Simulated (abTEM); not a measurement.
# Intensity of 100 against tilt in KCdF₃

KCdF₃ in the cubic space group Pm3̄m, with a = 4.428 Å. A beam of 300 keV electrons is tilted in steps through the Bragg condition of 100 (1.0 on the axis, a tilt of 2.22 mrad), in a multislice simulation (abTEM) with the atoms at rest. It is also turned 55 mrad off the zone axis [001], so that at the Bragg condition 82 % or more of the intensity stays in the row of reflections through the direct beam and 100.

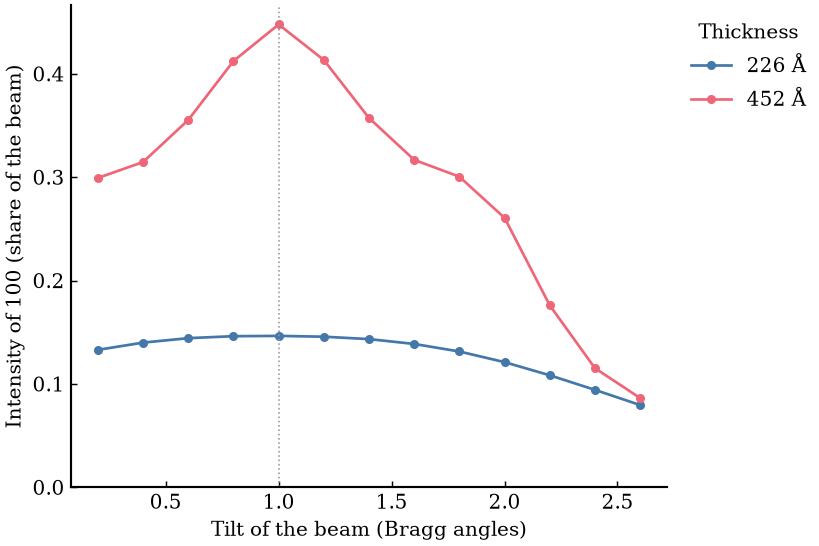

Behind 226 Å the curve is a single broad hump of 15 %. Behind 452 Å the highest value shown is 45 %, at the Bragg condition. Whether KCdF₃ takes this structure at room conditions isn't tested here.

Run time: 12 s on 1 thread of Arm Neoverse V2, shared host (abTEM, rocking curves, KCdF3).
